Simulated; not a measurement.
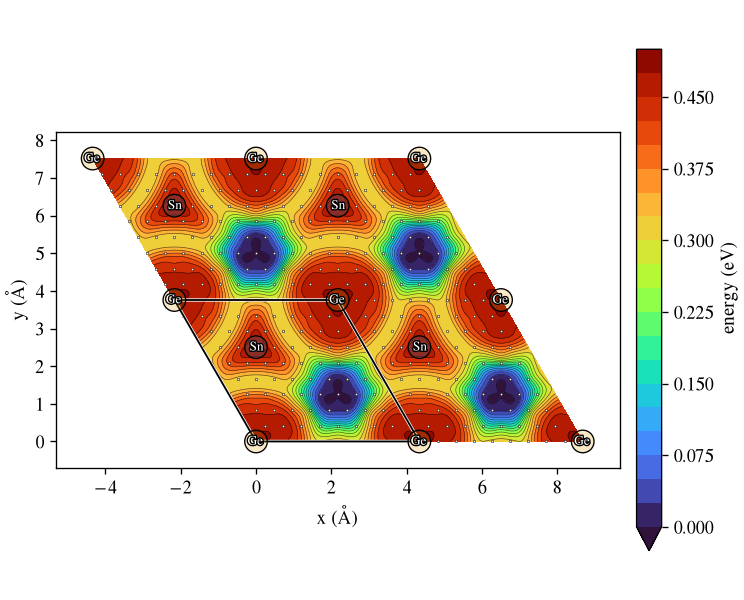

Si on a two-dimensional sheet of SnGe of the honeycomb type (2 atoms of substrate and one adsorbate in a 1 × 1 cell). Si is moved over the surface cell; relaxed at each place: the height of the adsorbate's atoms; substrate rigid; the origin of the map has the adsorbate above Ge1. Places are given modulo a cell vector. The map is drawn in real space over the plane of the surface. The grid has 9 × 9 points; 19 points were computed and 62 follow by symmetry. Energies are in eV, from the lowest grid point. With one adsorbate in each 1 × 1 cell, its nearest image is 4.3 Å away, so neighbouring adsorbates interact. The calculation used an electronic-structure code, DFT PBE+D3(BJ), scalar-relativistic, plane waves, PAW. Settings: cutoff 420 eV, k-mesh 6×6×1, gaussian smearing 0.05 eV, spin-polarised.

In the figure: filled contours, dots at the grid points, labelled circles for the atoms of the top layer, the outline of one cell of the 2 × 2 shown. Between grid points the surface is interpolated.

The lowest grid point is at a sixfold hollow (Ge–Ge–Ge–Sn–Sn–Sn), (6/9, 3/9) of the cell vectors. The highest grid point, the top site over a surface Ge atom, (0/9, 0/9) of the cell vectors, lies 0.477 eV above the lowest. On the interpolated surface the easiest way out of the lowest well to its copy in the next cell or period passes a barrier of about 0.31 eV. At the lowest point the adsorbate has 3 Ge at 2.81 Å as nearest neighbours, at the highest 1 Ge at 2.31 Å. Its relaxed height above the top atom is 1.28 Å at the lowest and 2.31 Å at the highest point.

Si is replaced by F; all else is set up alike.

How does the landscape change?

Answer. The minimum (interpolated where it lies between grid points) moves from a sixfold hollow (Ge–Ge–Ge–Sn–Sn–Sn), (6/9, 3/9) of the cell vectors to the top site over a surface Ge atom, (0/9, 0/9) of the cell vectors. The highest place moves from the top site over a surface Ge atom, (0/9, 0/9) of the cell vectors to a sixfold hollow (Ge–Ge–Ge–Sn–Sn–Sn), (6/9, 3/9) of the cell vectors. The span from the lowest to the highest grid point grows from 0.477 to 0.954 eV. The easiest pass out of the lowest well goes from about 0.31 to about 0.5 eV on the interpolated surfaces. In the new map: at the lowest point the adsorbate has 1 Ge at 1.78 Å as nearest neighbours, at the highest 3 Ge at 2.67 Å. Its relaxed height above the top atom is 1.78 Å at the lowest and 0.93 Å at the highest point.

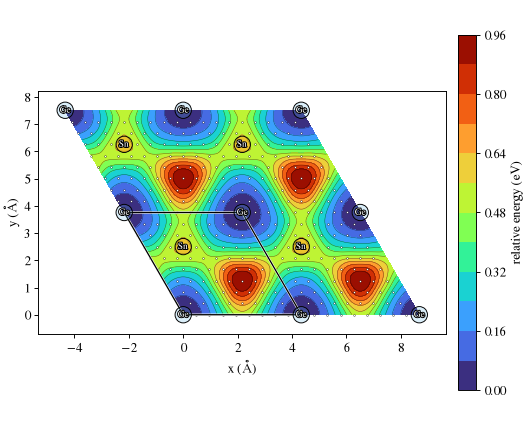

The map after the change, on a colour scale of its own. In the figure: filled contours, dots at the grid points, labelled circles for the atoms of the top layer, the outline of one cell of the 2 × 2 shown. Between grid points the surface is interpolated.

PAW datasets: the set soft_1.

Run times: of two timed runs behind this (inputs of 3 atoms), the shorter needed 37 min of wall time and the longer 82 min, on one thread of Arm Neoverse N1 or Intel Xeon Platinum 8259CL (Skylake/Cascade Lake). Launch command: `dft run input.yaml --threads 1 --pin off --max-ram 3072MiB --backend cpu --events-out ev --progress --plain --runs-dir out`. The hosts were shared, and the program was a development build.
